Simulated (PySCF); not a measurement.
Geometry relaxation of C$_{3}$H$_{11}$NSi$_{2}$

System: C$_{3}$H$_{11}$NSi$_{2}$, SMILES C=C(C)[SiH2]N[SiH3].
Method: PBE0-D3(BJ)/def2-SVP geometry optimisation, gas phase (PySCF 2.14.0).

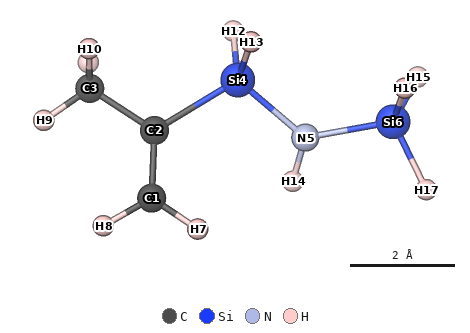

The starting structure (ball-and-stick view, seen at a tilt; atoms are numbered from 1 in the order of the input).

**The input**
```
{"job": {"xc": "PBE0", "basis": "def2-SVP", "d3": "d3bj", "grid": 1, "kind": "geom"}, "charge": 0, "multiplicity": 1}
C     -1.704454    -0.001169     1.380930
C     -1.443040     0.048100     0.082230
C     -2.549914     0.065235    -0.926513
Si     0.302341     0.144936    -0.630878
N      1.432489    -0.253640     0.616006
Si     3.149566    -0.044520     0.611560
H     -0.920556    -0.001676     2.120178
H     -2.714130    -0.036124     1.765764
H     -3.528364     0.034402    -0.450051
H     -2.483040     0.966462    -1.534204
H     -2.459173    -0.787297    -1.598127
H      0.408064    -0.779718    -1.773103
H      0.611751     1.506104    -1.078771
H      1.084477    -0.896809     1.308281
H      3.800631    -0.936968    -0.354746
H      3.418488     1.345607     0.253222
H      3.587866    -0.360896     1.971429
```

The first line tells a small driver script what to run in PySCF; the rest is the geometry in Å.

Run on 1 CPU thread, shared host.

**The program's output**
```
step   0  E = -753.93177977  max force = 0.017870
step   1  E = -753.93688079  max force = 0.005328
step   2  E = -753.93729428  max force = 0.001841
step   3  E = -753.93744738  max force = 0.001598
step   4  E = -753.93762027  max force = 0.003210
step   5  E = -753.93796809  max force = 0.003954
step   6  E = -753.93817153  max force = 0.002288
step   7  E = -753.93824780  max force = 0.002171
step   8  E = -753.93831627  max force = 0.001239
step   9  E = -753.93837074  max force = 0.001383
step  10  E = -753.93844405  max force = 0.001569
step  11  E = -753.93848049  max force = 0.001118
step  12  E = -753.93852549  max force = 0.000555
step  13  E = -753.93858361  max force = 0.000813
step  14  E = -753.93863057  max force = 0.001198
step  15  E = -753.93866130  max force = 0.001049
step  16  E = -753.93868234  max force = 0.000660
step  17  E = -753.93869265  max force = 0.000272
optimisation converged
```

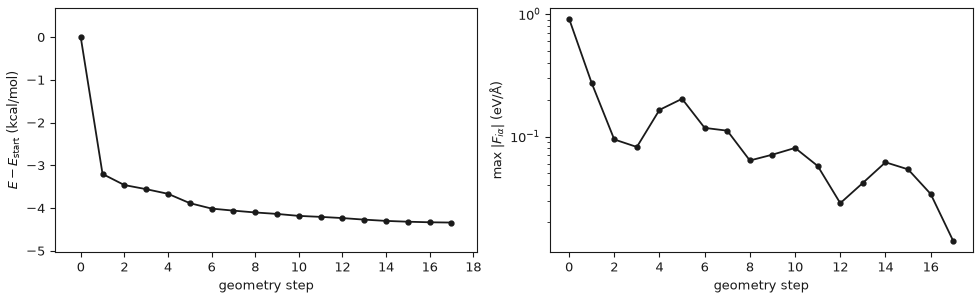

Progress of the relaxation, step by step (steps are counted from 0).

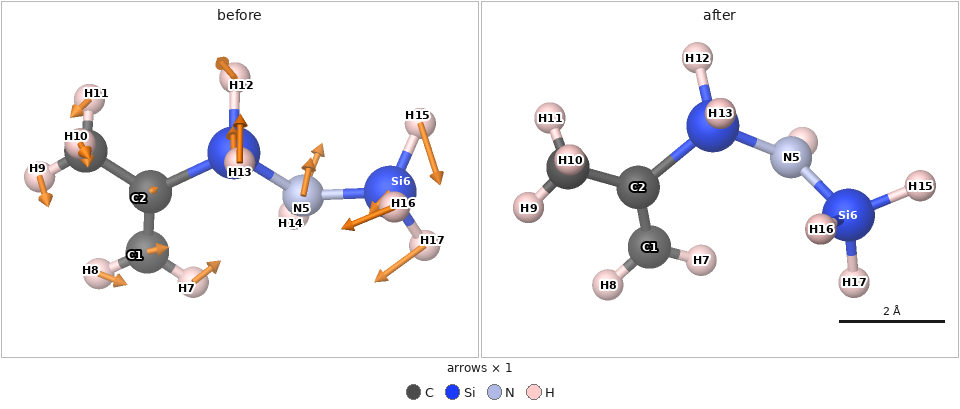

Before (left) and after (right) the relaxation, at one scale (ball-and-stick view, seen at a tilt). The orange arrows give the displacements, at true length. The atom that moves furthest after the best rigid fit is H14 (1.51 Å). Largest moves by element: H 1.51 Å, N 0.80 Å, Si 0.63 Å, C 0.44 Å. Distances before and after: Si6–H17 1.463 → 1.498 Å, Si6–H16 1.461 → 1.492 Å, Si4–H12 1.473 → 1.498 Å, C1–H7 1.077 → 1.095 Å. Among the angles that change: N5–Si6–H17 105.6° → 112.4°, C1–C2–Si4 123.7° → 119.0°, C2–Si4–N5 108.7° → 112.9°. Over 17 geometry steps the energy falls by 4.34 kcal/mol. The largest force component goes from 0.92 to 0.014 eV/Å. (Atoms are counted from 1 in the order of the input.)

**Summary**

| quantity | value |
| --- | --- |
| outcome | converged |
| total energy | −753.938693 hartree |
| dipole moment | 0.91 D |
| point group | C1 |
| wall time | 2.8 min |
| peak memory | 0.59 GiB |
